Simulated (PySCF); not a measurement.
# C₃H₆O₄SSi: what the fields show

| atom | x (Å) | y (Å) | z (Å) |
| --- | --- | --- | --- |
| C | -0.7877 | -1.7553 | 1.8804 |
| S | -0.0288 | -0.0954 | 1.9411 |
| Si | -0.3831 | 0.5254 | -0.0555 |
| O | 0.4915 | 1.9281 | -0.1068 |
| C | 0.5106 | 2.7158 | -1.1606 |
| O | -0.1421 | 2.5568 | -2.1440 |
| C | 0.3992 | -0.7690 | -1.2424 |
| O | 0.0472 | -1.9200 | -1.3263 |
| O | 1.4288 | -0.2816 | -1.9316 |
| H | -0.4596 | -2.2832 | 2.7687 |
| H | -1.8673 | -1.6548 | 1.8854 |
| H | -0.4603 | -2.2765 | 0.9883 |
| H | -1.7879 | 0.7261 | -0.3793 |
| H | 1.2098 | 3.5531 | -1.0069 |
| H | 1.8253 | -0.9612 | -2.5054 |

Geometry: GFN2-xTB.

Theory: PBE0/pcSseg-1, SCF density, gas phase, non-relativistic in PySCF.

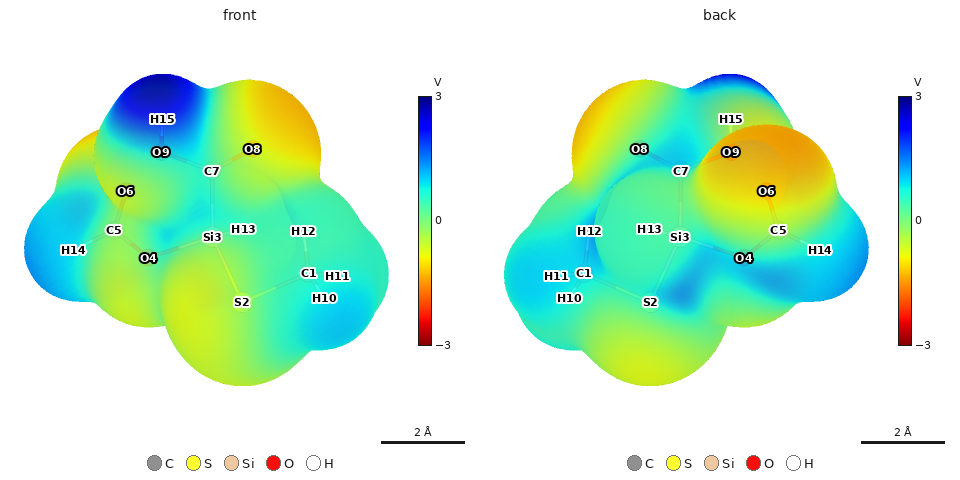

Figure 1. The molecular electrostatic potential painted on the density surface at 0.002 e/bohr³, seen from the front and from behind; red is negative and blue positive.

Where is the surface potential most negative and most positive?

The most negative region (about −1.4 V) lies over O6, the most positive (about +2.7 V) over H15. O6 is a likely acceptor of a hydrogen bond.

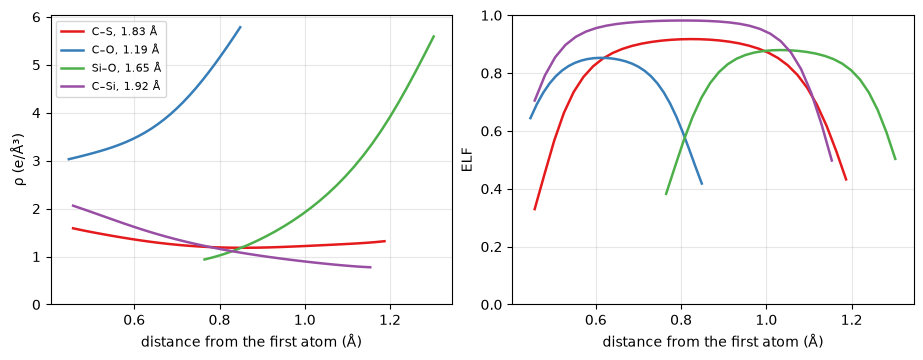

Figure 2. Electron density and ELF along straight lines between neighbouring atoms. The curves leave out the atomic cores.

What can be read from the curves?

C–S (1.83 Å): the density is about 1.2 e/Å³ at the midpoint; the ELF peaks at about 0.90 between the atoms, as expected for a shared electron pair.
C–O (1.19 Å): ρ is about 3.4 e/Å³ halfway; the ELF peaks at about 0.85 between the atoms (a short, multiple covalent bond).
Si–O (1.65 Å): ρ at the midpoint is about 1.1 e/Å³; the ELF peaks at about 0.90 between the atoms (a polar covalent bond).
C–Si (1.92 Å): ρ at the midpoint is about 0.94 e/Å³; the ELF peaks at about 1 between the atoms, as expected for a shared electron pair.

Time and hardware: the PBE0/pcSseg-1 NMR shielding run behind this (15 atoms in its input) needed 80 s (wall time) on one thread of Arm Neoverse N1, with a peak memory of 0.84 GiB. The host was shared, so the time is rough.
